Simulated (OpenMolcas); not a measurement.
## Run report: NH$_{2}$, excited-state calculation (part 1 of 3)

- system: NH$_{2}$, multiplicity 2
- method: CASPT2/pc-1 (OpenMolcas 26.06)

The geometry comes from this level: PBE0-D4/def2-TZVP.

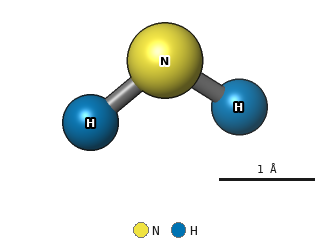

**Figure 1.** The structure (ball-and-stick view, seen at a tilt). Bond lengths as drawn: H–N 1.03 Å.

Input
```
&GATEWAY
XBAS
N.pc-1
H.pc-1
End of Basis
ZMAT
N1
H2 1 1.026897
H3 1 1.026892 2 103.0934
End of ZMAT
RICD
&SEWARD
&RASSCF
FILEORB
$CurrDir/step2.RasOrb
SPIN
2
NACTEL
7 0 0
INACTIVE
1
RAS2
6
CIROOT
5 5 1
ORBLISTING
Nothing
&CASPT2
MULTISTATE
all
IPEA
0.25
IMAGINARY
0.1
```

Machine: 1 thread of Intel Xeon (Granite Rapids), 64 GiB of memory available, shared host.

Launch command:
```bash
export MOLCAS_MEM=1860
pymolcas step7.input > step7.log
```

What the program printed
```
--- Start Module: gateway ---

                                              &GATEWAY

                       available to each process: 1.9 GB of memory, 1 thread

++    Symmetry information:
      ---------------------

                    Character Table for C1

                             E
                    a        1  x, y, xy, Rz, z, xz, Ry, yz, Rx, I
--

++    Basis set information:
      ----------------------

      Basis set label: N.PC-1.....

      Electronic valence basis set:
      ------------------
      Associated Effective Charge   7.000000 au
      Associated Actual Charge      7.000000 au
      Nuclear Model: Point charge

      Shell  nPrim  nBasis  Cartesian Spherical Contaminant
         s       7       3        X
         p       4       2        X
         d       1       1                 X

      Basis set label: H.PC-1.....

      Electronic valence basis set:
      ------------------
      Associated Effective Charge   1.000000 au
      Associated Actual Charge      1.000000 au
      Nuclear Model: Point charge

      Shell  nPrim  nBasis  Cartesian Spherical Contaminant
         s       4       2        X
         p       1       1        X
--

++    Molecular structure info:
      -------------------------

                    ************************************************
                    **** Cartesian Coordinates / bohr, angstrom ****
                    ************************************************

     Center  Label                x              y              z                     x              y              z
        1      N1               0.000000       0.000000       0.000000              0.000000       0.000000       0.000000
        2      H2               0.000000       0.000000       1.940554              0.000000       0.000000       1.026897
        3      H3               1.890094       0.000000      -0.439609              1.000195       0.000000      -0.232631

                    ***************************************
                    *    InterNuclear Distances / bohr    *
                    ***************************************

               1 N1            2 H2            3 H3
    1 N1       0.000000
    2 H2       1.940554        0.000000
    3 H3       1.940545        3.039348        0.000000

                    *******************************************
                    *    InterNuclear Distances / angstrom    *
                    *******************************************

               1 N1            2 H2            3 H3
    1 N1       0.000000
    2 H2       1.026897        0.000000
    3 H3       1.026892        1.608354        0.000000

                    **************************************
                    *    Valence Bond Angles / degree    *
                    **************************************
                          Atom centers                 Phi
                      2 H2       1 N1       3 H3       103.09
--

            Nuclear Potential Energy              7.54346983 au

--- Stop Module: gateway /rc=_RC_ALL_IS_WELL_ ---

--- Start Module: seward ---

                                              &SEWARD

                       available to each process: 1.9 GB of memory, 1 thread

               SEWARD will generate:
                  Multipole Moment integrals up to order  2
                  Kinetic Energy integrals
                  Nuclear Attraction integrals (point charge)
                  One-Electron Hamiltonian integrals
                  Velocity integrals
                  Orbital angular momentum around (  0.1189   0.0000   0.0944 )
                  Velocity quadrupole around (  0.1189   0.0000   0.0944 )
                  RI decomposed two-electron repulsion integrals stored Cholesky style
                   - acCD auxiliary basis
                   - CD Threshold:   1.00E-04

                   Integrals are discarded if absolute value <: 1.00E-14
                   Integral cutoff threshold is set to       <: 1.00E-16

            Nuclear Potential Energy              7.54346983 au

      Basis set specifications :
      Symmetry species         a
      Basis functions           24

--- Stop Module: seward /rc=_RC_ALL_IS_WELL_ ---

--- Start Module: rasscf ---

                                              &RASSCF

                       available to each process: 1.9 GB of memory, 1 thread

      Header of the ONEINT file:
      --------------------------

      OrdInt status: non-squared

      Cartesian coordinates in angstrom:
      -----------------------------------------------------
      No.  Label        X            Y            Z
      -----------------------------------------------------
       1   N1         0.00000000   0.00000000   0.00000000
       2   H2         0.00000000   0.00000000   1.02689700
       3   H3         1.00019493   0.00000000  -0.23263120
      -----------------------------------------------------
      Nuclear repulsion energy =    7.54346983

++    Wave function specifications:
      -----------------------------

      Number of closed shell electrons           2
      Number of electrons in active shells       7
      Max number of holes in RAS1 space          0
      Max nr of electrons in RAS3 space          0
      Number of inactive orbitals                1
      Number of active orbitals                  6
      Number of secondary orbitals              17
      Spin quantum number                      0.5
      State symmetry                             1
--

++    Orbital specifications:
      -----------------------

      Symmetry species                           1
                                                 a
      Frozen orbitals                            0
      Inactive orbitals                          1
      Active orbitals                            6
      RAS1 orbitals                              0
      RAS2 orbitals                              6
      RAS3 orbitals                              0
      Secondary orbitals                        17
      Deleted orbitals                           0
      Number of basis functions                 24
--

++    CI expansion specifications:
      ----------------------------

      Number of CSFs                           210
      Number of determinants                   300
      Number of root(s) required                 5
      Root chosen for geometry opt.              5
      CI roots used                              1     2     3     4     5
      weights                                0.200 0.200 0.200 0.200 0.200
      highest root included in the CI            5
      max. size of the explicit Hamiltonian    200
--

++    Optimization specifications:
      ----------------------------

      RASSCF algorithm: LK RI/DF
      Maximum number of macro iterations       200
      Maximum number of SX iterations          100
      Threshold for RASSCF energy            1.000E-08
      Threshold for max MO rotation          1.000E-01
      Threshold for max BLB element          1.000E-04
      Level shift parameter                  5.000E-01
      Make Quasi-Newton update
--

      The MO-coefficients are taken from the file:
      step2.RasOrb
      Title: RASSCF average (pseudo-natural) orbitals

      Total molecular charge    0.00

      ************************************************************************************************************************
      *                                            Wave function control section                                             *
      ************************************************************************************************************************

                                         RASSCF iterations: Energy and convergence statistics
                                         ----------------------------------------------------

          iter iter root      energy       change     param      element    value   shift minimum  type update hh:mm:ss
 Nr of preliminary CI iterations:   3
        1   1    3    0   -55.37582715    0.00E+00  -8.67E-05    6   9 1  2.96E-05   0.00   0.00    SX    NO    0:00:00
        2   1    3    0   -55.37582716   -5.57E-09  -2.39E-05    4  10 1  1.03E-05   0.00   0.00    SX    NO    0:00:00
        3   1    3    0   -55.37582716   -5.63E-10  -9.37E-06    6   9 1  3.42E-06   0.00   0.00    SX    NO    0:00:00
        4   4    3    0   -55.37582742   -2.66E-07*  5.54E-05    6   9 1 -2.02E-05   0.00   0.00    SX    NO    0:00:00
        5   1    3    0   -55.37582743   -2.56E-09  -2.43E-05    4  10 1 -7.06E-06   0.00   1.18    QN   YES    0:00:00
      Convergence after  5 iterations
        6   1    3    0   -55.37582743   -2.66E-10  -2.43E-05    5  12 1  1.13E-06   0.00   1.18    QN   YES    0:00:00

      ************************************************************************************************************************
                                                      Wave function printout:
                       occupation of active orbitals, and spin coupling of open shells (u,d: Spin up or down)
      ************************************************************************************************************************

      Note: transformation to natural orbitals
      has been made, which may change the order of the CSFs.

      printout of CI-coefficients larger than  0.05 for root  1
      energy=     -55.568612
      conf/sym  111111     Coeff  Weight
             1  222u00   0.98991 0.97992
            19  2u2u0d   0.06462 0.00418
            61  202u02   0.07591 0.00576

      printout of CI-coefficients larger than  0.05 for root  2
      energy=     -55.485757
      conf/sym  111111     Coeff  Weight
             4  22u200  -0.99073 0.98155
           129  20u202  -0.07820 0.00611

      printout of CI-coefficients larger than  0.05 for root  3
      energy=     -55.299382
      conf/sym  111111     Coeff  Weight
            13  2u2200  -0.98198 0.96428
            39  2ud2u0   0.07689 0.00591
            49  u2d20u  -0.06846 0.00469
            57  20220u   0.10057 0.01011
            79  2uu2d0   0.06268 0.00393

      printout of CI-coefficients larger than  0.05 for root  4
      energy=     -55.274457
      conf/sym  111111     Coeff  Weight
             2  2220u0   0.97329 0.94729
             7  22u020  -0.05049 0.00255
            20  2u20ud  -0.09079 0.00824
            22  u22200  -0.05882 0.00346
            31  2202u0  -0.14273 0.02037
            62  2020u2   0.07531 0.00567
            71  0222u0  -0.05752 0.00331

      printout of CI-coefficients larger than  0.05 for root  5
      energy=     -55.250928
      conf/sym  111111     Coeff  Weight
             5  22udu0  -0.05015 0.00251
             6  22uud0  -0.97920 0.95884
            32  220u20  -0.07226 0.00522
            42  2ududu  -0.07074 0.00500
            44  2uduud  -0.05743 0.00330
           131  20uud2  -0.07576 0.00574

      Natural orbitals and occupation numbers for root  1
      sym 1:   1.996882   1.982097   1.990726   1.000000   0.009153   0.021143

      Natural orbitals and occupation numbers for root  2
      sym 1:   1.992187   1.979703   1.002004   1.998790   0.007240   0.020076

      Natural orbitals and occupation numbers for root  3
      sym 1:   1.988779   1.005183   1.984020   1.996419   0.009075   0.016524

      Natural orbitals and occupation numbers for root  4
      sym 1:   1.988433   1.982598   1.950567   0.060274   0.996831   0.021298

      Natural orbitals and occupation numbers for root  5
      sym 1:   1.994468   1.973849   0.896017   1.000000   1.106777   0.028888

      ************************************************************************************************************************
      *                                                    Final results                                                     *
      ************************************************************************************************************************

++    Final optimization conditions:
      ------------------------------

      Average CI energy                             -55.37582743
      RASSCF energy for state  5                    -55.25092823
      Super-CI energy                                -0.00000000
      RASSCF energy change                            0.00000000
      Max change in MO coefficients               2.559E-05
      Max non-diagonal density matrix element    -2.426E-05
      Maximum BLB matrix element                  1.130E-06
      (orbital pair   5,  12 in symmetry   1)
      Norm of electronic gradient            1.735E-01
--

      Final state energy(ies):
      ------------------------

::    RASSCF root number  1 Total energy:    -55.56861247
::    RASSCF root number  2 Total energy:    -55.48575746
::    RASSCF root number  3 Total energy:    -55.29938154
::    RASSCF root number  4 Total energy:    -55.27445744
::    RASSCF root number  5 Total energy:    -55.25092823
      Von Neumann Entropy (Root   1) =  0.62673

      Mulliken population analysis for root number:  1
      -----------------------------------------------

++    Molecular charges:
      ------------------

      Mulliken charges per centre
      ---------------------------

                N1      H2      H3
      Total    7.2640  0.8680  0.8680

      N-E     -0.2640  0.1320  0.1320

      Total electronic charge=    9.000000

      Total            charge=   -0.000000
--

      Expectation values of various properties for root number:  1
      -----------------------------------------------------------

++    Molecular properties:
      ---------------------

      Charge (e):
                      =   -0.0000
      Dipole Moment (debye):
      Origin of the operator (angstrom)=    0.0629    0.0000    0.0500
                   X=  1.5266E+00               Y= -2.8861E-13               Z=  1.2123E+00           Total=  1.9494E+00
      Quadrupole Moment (debye*angstrom):
      Origin of the operator (angstrom)=    0.0629    0.0000    0.0500
                  XX= -6.5458E+00              XY= -2.0300E-13              XZ= -7.6109E-01              YY= -7.0208E+00
                  YZ=  1.1188E-13              ZZ= -6.1918E+00
      In traceless form (debye*angstrom)
                  XX=  6.0476E-02              XY= -3.0449E-13              XZ= -1.1416E+00              YY= -6.5202E-01
                  YZ=  1.6781E-13              ZZ=  5.9154E-01
--

      Mulliken spin population analysis for root number:  1
      ---------------------------------------------------

++    Molecular charges:
      ------------------

      Mulliken spin population per centre
      ---------------------------

                N1      H2      H3
      Total    1.0474 -0.0237 -0.0237

      Total electronic spin=    1.000000
--

      Von Neumann Entropy (Root   2) =  0.61661

      Mulliken population analysis for root number:  2
      -----------------------------------------------

++    Molecular charges:
      ------------------

      Mulliken charges per centre
      ---------------------------

                N1      H2      H3
      Total    7.3508  0.8246  0.8246

      N-E     -0.3508  0.1754  0.1754

      Total electronic charge=    9.000000

      Total            charge=   -0.000000
--
```

Time and hardware: the OpenMolcas run behind this (3 atoms in its input) took 1.8 s (wall time) on one thread of Intel Xeon 6975P-C (Granite Rapids). The machine was shared, so the time is rough.
